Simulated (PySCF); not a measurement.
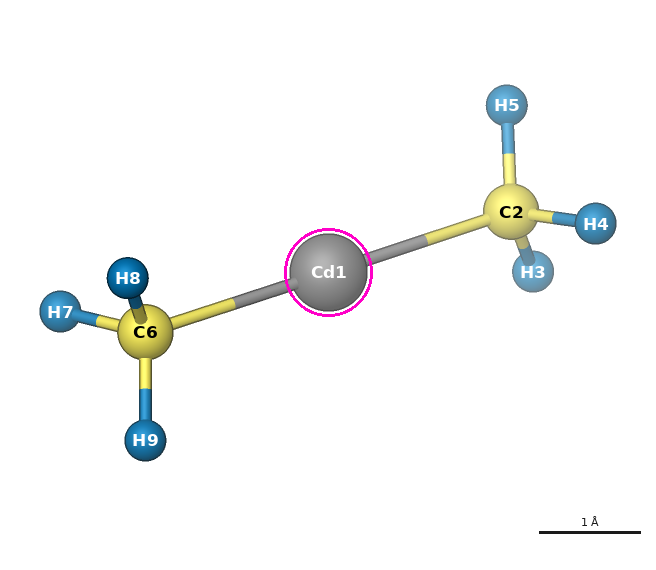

Orthographic view. Atoms fade into the background with distance from the viewer. Computed geometry: PBE0-D3(BJ)/def2-SVP optimisation. No frequency run is at hand to confirm it as a minimum.

Question: Which atoms are bonded to the circled atom?

Answer: The circled atom is Cd1; it is bonded to C2, C6.

Question: Of C6 and H7, which is nearer the viewer?

Answer: C6; the bond to H7 points away from the viewer, so it looks shorter than its 1.10 Å.

Question: Which atom is nearest the viewer?

Answer: H8, 1.8 Å in front of the mean position.

Question: Which atom is farthest from the viewer?

Answer: H3, 1.8 Å behind the mean position.

Timing: the PBE0-D3(BJ)/def2-SVP geometry optimisation behind this (9 atoms in its input) took 14 s of wall time on one thread (processor not recorded).
